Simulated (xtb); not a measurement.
**Frequency calculation of WH$_{2}$O$_{4}$**

- system: WH$_{2}$O$_{4}$
- method: GFN2-xTB (xtb 6.7.1 later snapshot)

The geometry was optimised with GFN2-xTB.

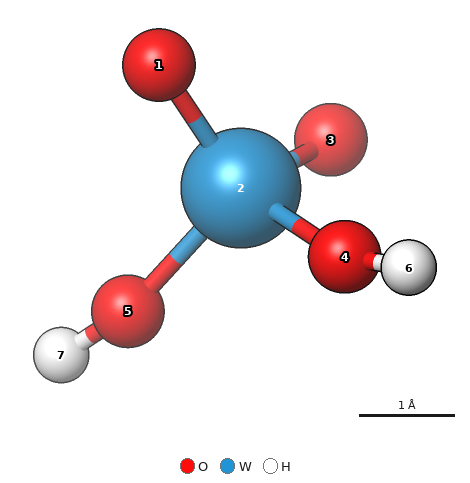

**Figure 1.** The structure (ball-and-stick view, seen at a tilt; atoms are numbered from 1 in the order of the input). Sticks mark near contacts. Bond lengths as drawn: H–O 0.97 Å and O–W 1.69 to 1.87 Å.

**Summary**

```csv
quantity,value
outcome,converged
electrons treated,32
total energy,−19.787272 hartree
dispersion energy,−0.004049 hartree
basis functions,28
HOMO,−10.89 eV
LUMO,−6.25 eV
zero-point energy,0.027149 hartree
dipole moment,6.90 D
"wavenumbers, lowest and highest",146 and 3514 cm⁻¹
hardware,"1 thread of Arm Neoverse N1, 16 GiB of memory available, shared host"
peak memory,0.074 GiB
```

**Remarks**

Settings chosen away from the usual ones: method = gfn2-xtb; task = frequencies; x = {"hess_step": 0.002}; geo = {"prev": "A"}.

**Input file (struc.xyz)**
```
7

O     -1.27193300     1.50684700     0.00791400
W     -0.09068400     0.32029200     0.27199500
O      0.68322700     0.57301900     1.75866300
O     -0.89712100    -1.36241900     0.27510100
O      1.17194500     0.39131500    -1.10008000
H     -1.45631100    -2.12021800     0.49546800
H      1.86086700     0.69115400    -1.70906900
```

**File xcontrol**
```
$chrg 0
$spin 0
$hess
   step=0.002
$end
```

Command:
```bash
xtb struc.xyz --hess -I xcontrol | tee run.log
```

**The program's output**
```
* xtb version 6.7.1
   ID    Z sym.   atoms
    1    8 O      1, 3-5
    2   74 W      2
    3    1 H      6, 7

           -------------------------------------------------
          |                Calculation Setup                |
           -------------------------------------------------

          program call               : xtb struc.xyz --hess -I xcontrol
          coordinate file            : struc.xyz
          omp threads                :                     1

           -------------------------------------------------
          |                 G F N 2 - x T B                 |
           -------------------------------------------------

      * Hamiltonian:
        H0-scaling (s, p, d)           1.850000    2.230000    2.230000
        zeta-weighting                 0.500000
      * Dispersion:
        s8                             2.700000
        a1                             0.520000
        a2                             5.000000
        s9                             5.000000
      * Repulsion:
        kExp                           1.500000    1.000000
        rExp                           1.000000
      * Coulomb:
        alpha                          2.000000
        third order                    shell-resolved
        anisotropic                    true
        a3                             3.000000
        a5                             4.000000
        cn-shift                       1.200000
        cn-exp                         4.000000
        max-rad                        5.000000

          ...................................................
          :                      SETUP                      :
          :.................................................:
          :  # basis functions                  28          :
          :  # atomic orbitals                  27          :
          :  # shells                           13          :
          :  # electrons                        32          :
          :  max. iterations                   250          :
          :  Hamiltonian                  GFN2-xTB          :
          :  restarted?                      false          :
          :  GBSA solvation                  false          :
          :  PC potential                    false          :
          :  electronic temp.          300.0000000     K    :
          :  accuracy                    1.0000000          :
          :  -> integral cutoff          0.2500000E+02      :
          :  -> integral neglect         0.1000000E-07      :
          :  -> SCF convergence          0.1000000E-05 Eh   :
          :  -> wf. convergence          0.1000000E-03 e    :
          :  Broyden damping             0.4000000          :
          :  net charge                          0          :
          :  unpaired electrons                  0          :
          ...................................................

 iter      E             dE          RMSdq      gap      omega  full diag
   1     -7.3969113 -0.739691E+01  0.255E+01    2.02       0.0  T
   2    -12.1110344 -0.471412E+01  0.268E+01   15.56       1.0  T
   3    -16.2667270 -0.415569E+01  0.178E+01   10.53       1.0  T
   4    -18.7486445 -0.248192E+01  0.113E+01    6.61       1.0  T
   5    -19.7041449 -0.955500E+00  0.624E+00    4.76       1.0  T
   6    -16.9866273  0.271752E+01  0.148E+01    9.72       1.0  T
   7    -19.6610003 -0.267437E+01  0.418E+00    5.35       1.0  T
   8    -19.8604886 -0.199488E+00  0.129E+00    4.55       1.0  T
   9    -19.8197804  0.407081E-01  0.219E+00    4.86       1.0  T
  10    -19.7293709  0.904095E-01  0.300E+00    5.35       1.0  T
  11    -19.8559440 -0.126573E+00  0.957E-01    4.30       1.0  T
  12    -19.8441699  0.117741E-01  0.123E+00    4.24       1.0  T
  13    -19.8671407 -0.229708E-01  0.448E-01    4.71       1.0  T
  14    -19.8656083  0.153246E-02  0.472E-01    4.75       1.0  T
  15    -19.8673004 -0.169213E-02  0.321E-01    4.71       1.0  T
  16    -19.8683304 -0.102997E-02  0.180E-01    4.68       1.0  T
  17    -19.8687427 -0.412386E-03  0.717E-02    4.66       1.0  T
  18    -19.8688228 -0.800672E-04  0.277E-02    4.64       1.4  T
  19    -19.8688229 -0.124400E-06  0.157E-02    4.64       2.4  T
  20    -19.8688213  0.165370E-05  0.167E-02    4.64       2.3  T
  21    -19.8688244 -0.315785E-05  0.552E-03    4.64       6.9  T
  22    -19.8688248 -0.393615E-06  0.262E-04    4.64     144.1  T
  23    -19.8688248  0.141926E-08  0.403E-04    4.64      93.8  T

   *** convergence criteria satisfied after 23 iterations ***

         #    Occupation            Energy/Eh            Energy/eV
      -------------------------------------------------------------
         1        2.0000           -0.7835991             -21.3228
       ...           ...                  ...                  ...
        10        2.0000           -0.4987918             -13.5728
        11        2.0000           -0.4426670             -12.0456
        12        2.0000           -0.4390909             -11.9483
        13        2.0000           -0.4242820             -11.5453
        14        2.0000           -0.4149629             -11.2917
        15        2.0000           -0.4118382             -11.2067
        16        2.0000           -0.4003858             -10.8951 (HOMO)
        17                         -0.2297757              -6.2525 (LUMO)
        18                         -0.1972396              -5.3672
        19                         -0.1686707              -4.5898
        20                         -0.1386417              -3.7726
        21                         -0.1289874              -3.5099
       ...                                ...                  ...
        27                          0.4951040              13.4725
      -------------------------------------------------------------
                  HL-Gap            0.1706101 Eh            4.6425 eV
             Fermi-level           -0.3150808 Eh           -8.5738 eV

 SCC (total)                   0 d,  0 h,  0 min,  0.008 sec
 SCC setup                      ...        0 min,  0.000 sec (  0.998%)
 Dispersion                     ...        0 min,  0.000 sec (  0.363%)
 classical contributions        ...        0 min,  0.000 sec (  0.081%)
 integral evaluation            ...        0 min,  0.001 sec ( 10.800%)
 iterations                     ...        0 min,  0.006 sec ( 67.784%)
 molecular gradient             ...        0 min,  0.002 sec ( 18.892%)
 printout                       ...        0 min,  0.000 sec (  0.935%)

         :::::::::::::::::::::::::::::::::::::::::::::::::::::
         ::                     SUMMARY                     ::
         :::::::::::::::::::::::::::::::::::::::::::::::::::::
         :: total energy             -19.787272357428 Eh    ::
         :: gradient norm              0.000057056219 Eh/a0 ::
         :: HOMO-LUMO gap              4.642537997354 eV    ::
         ::.................................................::
         :: SCC energy               -19.868822024407 Eh    ::
         :: -> isotropic ES           -0.001732697095 Eh    ::
         :: -> anisotropic ES          0.008668407668 Eh    ::
         :: -> anisotropic XC          0.000248787282 Eh    ::
         :: -> dispersion             -0.004049428006 Eh    ::
         :: repulsion energy           0.081549666979 Eh    ::
         :: add. restraining           0.000000000000 Eh    ::
         :: total charge              -0.000000000000 e     ::
         :::::::::::::::::::::::::::::::::::::::::::::::::::::

           -------------------------------------------------
          |                Numerical Hessian                |
           -------------------------------------------------
step length          :   0.00200
SCC accuracy         :   0.30000
Hessian scale factor :   1.00000
frozen atoms in %    :   0.00000    0
RMS gradient         :   0.00006
estimated CPU  time      0.00 min

writing file <hessian>, containing the non-mass-weighted Hessian matrix in atomic units (Eₕ/Bohr²).

 projected vibrational frequencies (cm⁻¹)
eigval :       -0.00    -0.00    -0.00     0.00     0.00     0.00
eigval :      145.53   171.27   172.22   172.97   270.55   280.15
eigval :      296.36   396.81   405.15   475.49   484.93   804.50
eigval :      815.92  3511.13  3513.90
           -------------------------------------------------
          |                Property Printout                |
           -------------------------------------------------

    * Orbital Energies and Occupations

         #    Occupation            Energy/Eh            Energy/eV
      -------------------------------------------------------------
         1        2.0000           -0.7836013             -21.3229
       ...           ...                  ...                  ...
         4        2.0000           -0.6694688             -18.2172
         5        2.0000           -0.6072982             -16.5254
         6        2.0000           -0.5829496             -15.8629
         7        2.0000           -0.5163800             -14.0514
         8        2.0000           -0.5143477             -13.9961
         9        2.0000           -0.5065488             -13.7839
        10        2.0000           -0.4987925             -13.5728
        11        2.0000           -0.4426671             -12.0456
        12        2.0000           -0.4390909             -11.9483
        13        2.0000           -0.4242813             -11.5453
        14        2.0000           -0.4149625             -11.2917
        15        2.0000           -0.4118379             -11.2067
        16        2.0000           -0.4003848             -10.8950 (HOMO)
        17                         -0.2297789              -6.2526 (LUMO)
        18                         -0.1972421              -5.3672
        19                         -0.1686735              -4.5898
        20                         -0.1386443              -3.7727
        21                         -0.1289902              -3.5100
        22                         -0.0451264              -1.2280
        23                          0.0177643               0.4834
        24                          0.2144303               5.8349
        25                          0.3776142              10.2754
        26                          0.4064942              11.0613
        27                          0.4951010              13.4724
      -------------------------------------------------------------
                  HL-Gap            0.1706059 Eh            4.6424 eV
             Fermi-level           -0.3150818 Eh           -8.5738 eV

     #   Z          covCN         q      C6AA      α(0)
     1   8          0.830    -0.532    24.523     6.639
     2  74          3.314     1.286   367.456    42.278
     3   8          0.830    -0.532    24.523     6.639
     4   8          1.631    -0.466    22.180     6.357
     5   8          1.631    -0.466    22.180     6.357
     6   1          0.805     0.355     0.577     1.193
     7   1          0.805     0.355     0.577     1.193

 Mol. C6AA /au·bohr⁶  :       1547.651166
 Mol. C8AA /au·bohr⁸  :     109506.618960
 Mol. α(0) /au        :         70.655598

Wiberg/Mayer (AO) data.
largest (>0.10) Wiberg bond orders for each atom

 ---------------------------------------------------------------------------
     #   Z sym  total        # sym  WBO       # sym  WBO       # sym  WBO
 ---------------------------------------------------------------------------
     1   8      2.334 --     2      2.043     3      0.121
     2  74      6.618 --     3      2.043     1      2.043     5      1.220
                             4      1.220
     3   8      2.334 --     2      2.043     1      0.121
     4   8      2.259 --     2      1.220     6      0.816
     5   8      2.259 --     2      1.220     7      0.816
     6   1      0.874 --     4      0.816
     7   1      0.874 --     5      0.816
 ---------------------------------------------------------------------------
Molecule has the following symmetry elements: (C2) 2*(sigma)
It seems to be the C2v point group

Topologies differ in total number of bonds
Writing topology from bond orders to xtbtopo.mol

molecular dipole:
                 x           y           z       tot (Debye)
 q only:        0.401      -1.417      -1.203
   full:        0.572      -2.022      -1.718       6.899
molecular quadrupole (traceless):
                xx          xy          yy          xz          yz          zz
 q only:        2.115       8.269       0.560      -7.152      -4.540      -2.675
  q+dip:        2.881       9.530       0.231      -7.763      -5.919      -3.112
   full:        2.947       9.898       0.283      -8.113      -6.077      -3.229

           -------------------------------------------------
          |               Frequency Printout                |
           -------------------------------------------------
 projected vibrational frequencies (cm⁻¹)
eigval :       -0.00    -0.00    -0.00     0.00     0.00     0.00
eigval :      145.53   171.27   172.22   172.97   270.55   280.15
eigval :      296.36   396.81   405.15   475.49   484.93   804.50
eigval :      815.92  3511.13  3513.90
 reduced masses (amu)
    1:      7.51    2:     12.12    3:     33.34    4:     24.38    5:     28.85    6:      6.91
    7:      4.28    8:      1.84    9:      3.06   10:      2.73   11:     16.67   12:      2.44
   13:      1.72   14:      1.83   15:      1.38   16:      5.22   17:      3.71   18:     16.61
   19:     17.59   20:      1.06   21:      1.06
 IR intensities (km·mol⁻¹)
    1:      5.22    2:      9.44    3:      0.28    4:      4.38    5:      0.67    6:      8.00
    7:      0.04    8:      4.04    9:     36.93   10:     30.77   11:     30.66   12:      0.48
   13:    387.66   14:      5.39   15:    386.63   16:      1.07   17:    163.33   18:     55.07
   19:    106.91   20:     58.76   21:      8.45
 Raman intensities (Ä⁴*amu⁻¹)
    1:      0.00    2:      0.00    3:      0.00    4:      0.00    5:      0.00    6:      0.00
    7:      0.00    8:      0.00    9:      0.00   10:      0.00   11:      0.00   12:      0.00
   13:      0.00   14:      0.00   15:      0.00   16:      0.00   17:      0.00   18:      0.00
   19:      0.00   20:      0.00   21:      0.00
 output can be read by thermo (or use thermo option).
 writing <g98.out> molden fake output.
 recommended (thermochemical) frequency scaling factor: 1.0
           -------------------------------------------------
          |             Thermodynamic Functions             |
           -------------------------------------------------

c2v symmetry found (for desy threshold:  0.10E+00) used in thermo

          ...................................................
          :                      SETUP                      :
          :.................................................:
          :  # frequencies                          15      :
          :  # imaginary freq.                       0      :
          :  linear?                             false      :
          :  only rotor calc.                    false      :
          :  symmetry                              c2v      :
          :  rotational number                       2      :
          :  scaling factor                  1.0000000      :
          :  rotor cutoff                   50.0000000 cm⁻¹ :
          :  imag. cutoff                  -20.0000000 cm⁻¹ :
          :.................................................:

    mode    ω/cm⁻¹     T·S(HO)/kcal·mol⁻¹    T·S(FR)/kcal·mol⁻¹   T·S(vib)
   ------------------------------------------------------------------------
       1    145.53    -0.81389 ( 98.63%)    -0.73981 (  1.37%)    -0.81287
       2    171.27    -0.72195 ( 99.28%)    -0.69160 (  0.72%)    -0.72174
       3    172.22    -0.71887 ( 99.29%)    -0.68997 (  0.71%)    -0.71866
       4    172.97    -0.71643 ( 99.31%)    -0.68868 (  0.69%)    -0.71624
       5    270.55    -0.47487 ( 99.88%)    -0.55624 (  0.12%)    -0.47496
       6    280.15    -0.45699 ( 99.90%)    -0.54591 (  0.10%)    -0.45708
       7    296.36    -0.42856 ( 99.92%)    -0.52926 (  0.08%)    -0.42864
   ------------------------------------------------------------------------

   temp. (K)  partition function   enthalpy   heat capacity  entropy
                                   cal/mol     cal/K/mol   cal/K/mol   J/K/mol
 298.15  VIB   47.0                 3164.527     19.414     18.260
         ROT  0.672E+05              888.727      2.981     25.069
         INT  0.316E+07             4053.254     22.395     43.328
         TR   0.121E+27             1481.212      4.968     42.448
         TOT                        5534.4666    27.3633    85.7760   358.8868

       T/K    H(0)-H(T)+PV         H(T)/Eh          T*S/Eh         G(T)/Eh
   ------------------------------------------------------------------------
    298.15    0.881973E-02    0.359684E-01    0.407549E-01   -0.478655E-02
   ------------------------------------------------------------------------

         :::::::::::::::::::::::::::::::::::::::::::::::::::::
         ::                  THERMODYNAMIC                  ::
         :::::::::::::::::::::::::::::::::::::::::::::::::::::
         :: total free energy         -19.792058906586 Eh   ::
         ::.................................................::
         :: total energy              -19.787272359741 Eh   ::
         :: zero point energy           0.027148668302 Eh   ::
         :: G(RRHO) w/o ZPVE           -0.031935215146 Eh   ::
         :: G(RRHO) contrib.           -0.004786546845 Eh   ::
         :::::::::::::::::::::::::::::::::::::::::::::::::::::

           -------------------------------------------------
          | TOTAL ENERGY              -19.787272359741 Eh   |
          | TOTAL ENTHALPY            -19.751303957457 Eh   |
          | TOTAL FREE ENERGY         -19.792058906586 Eh   |
          | GRADIENT NORM               0.000056346642 Eh/α |
          | HOMO-LUMO GAP               4.642422785449 eV   |
           -------------------------------------------------

------------------------------------------------------------------------
------------------------------------------------------------------------
 total:
 *  cpu-time:     0 d,  0 h,  0 min,  0.195 sec
 * ratio c/w:     1.000 speedup
 SCF:
 *  cpu-time:     0 d,  0 h,  0 min,  0.008 sec
 * ratio c/w:     1.000 speedup
 analytical hessian:
 *  cpu-time:     0 d,  0 h,  0 min,  0.177 sec
 * ratio c/w:     1.000 speedup
```

**Standard error**
```
normal termination of xtb
```

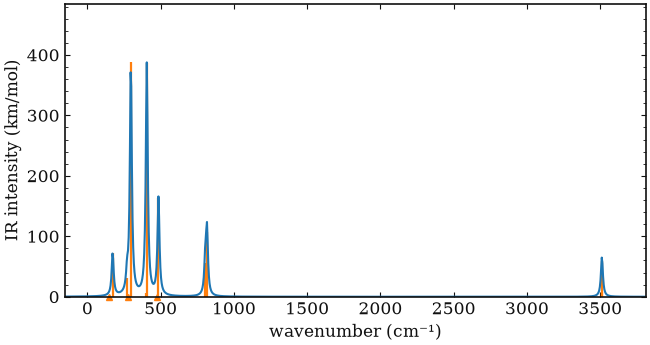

**Figure 2.** Harmonic infrared spectrum, unscaled: sticks (degenerate modes added up, dark ones marked on the axis) with a Lorentzian envelope of 16 cm⁻¹ full width, scaled to the tallest stick. 15 modes from 146 to 3514 cm⁻¹, none imaginary. The strongest line is at 296 cm⁻¹ (388 km/mol). All modes, in cm⁻¹ (km/mol): 146 (0.0), 171 (4.0), 172 (37), 173 (31), 271 (31), 280 (0.5), 296 (388), 397 (5.4), 405 (387), 475 (1.1), 485 (163), 804 (55), 816 (107), 3511 (59), 3514 (8.5).

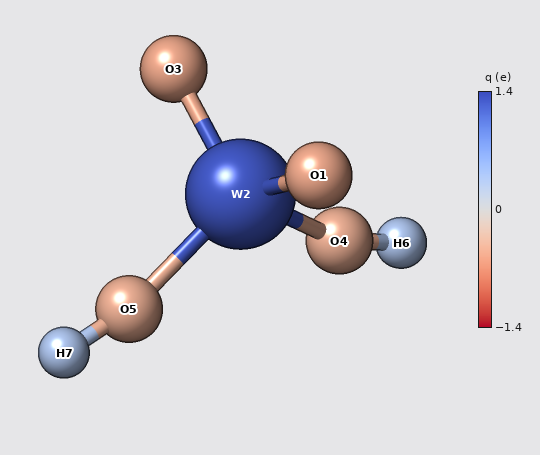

**Figure 3.** Mulliken charges, as the colour of each atom (ball-and-stick view, seen at a tilt; atoms are numbered from 1 in the order of the input). By element: O −0.53 to −0.47, W +1.29 and H +0.35 e.
